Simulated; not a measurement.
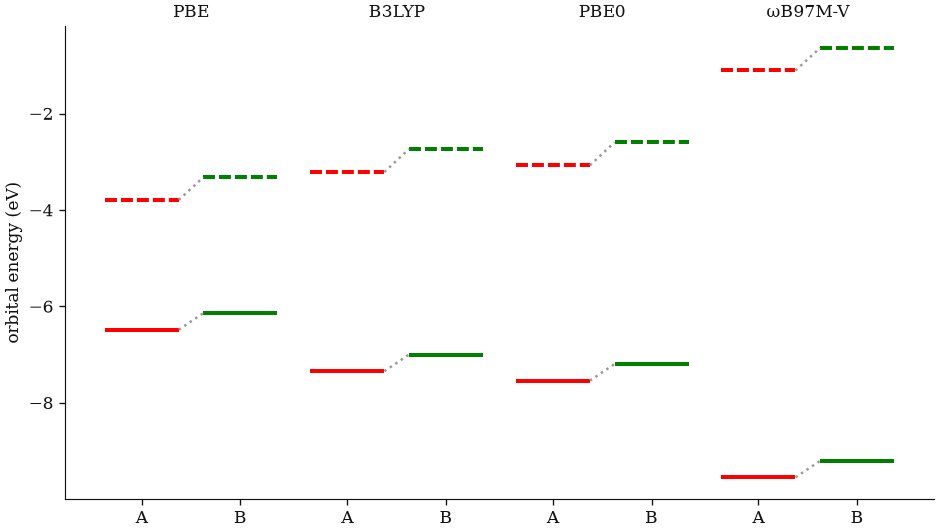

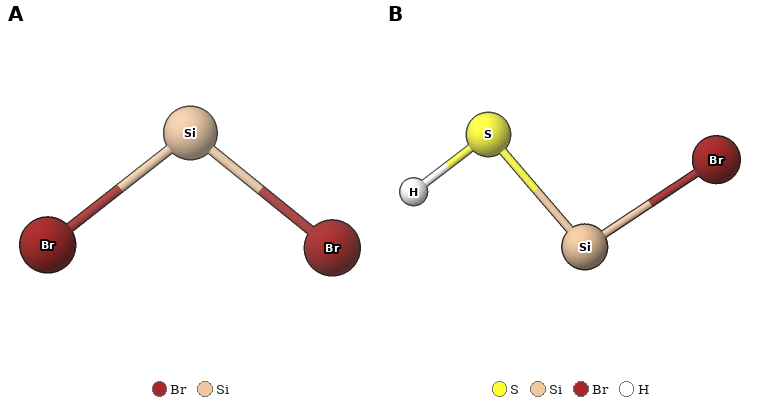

One change: A, SiBr₂ (SMILES Br[Si]Br), becomes B, SiHSBr (SMILES S[Si]Br). Br on Si is replaced by SH. HOMO (solid) and LUMO (dashed) computed in def2-TZVPP at PBE0-D4/def2-TZVP geometries, both minima by their frequencies, gas phase.

Question: What does the change do to HOMO and LUMO?

Answer: PBE: the HOMO rises by 0.34 eV, the LUMO rises by 0.47 eV, and the separation goes from 2.69 to 2.82 eV. B3LYP: the HOMO rises by 0.35 eV, the LUMO rises by 0.48 eV, and the separation goes from 4.13 to 4.26 eV. PBE0: the HOMO rises by 0.35 eV, the LUMO rises by 0.48 eV, and the separation goes from 4.47 to 4.60 eV. ωB97M-V: the HOMO rises by 0.34 eV, the LUMO rises by 0.47 eV, and the separation goes from 8.44 to 8.57 eV.

Question: Do the functionals agree on the effect?

Answer: They agree on the direction for both levels; the HOMO shift lies between 0.34 and 0.35 eV and the LUMO shift between 0.47 and 0.48 eV, while the separations themselves differ by up to 5.8 eV between functionals.
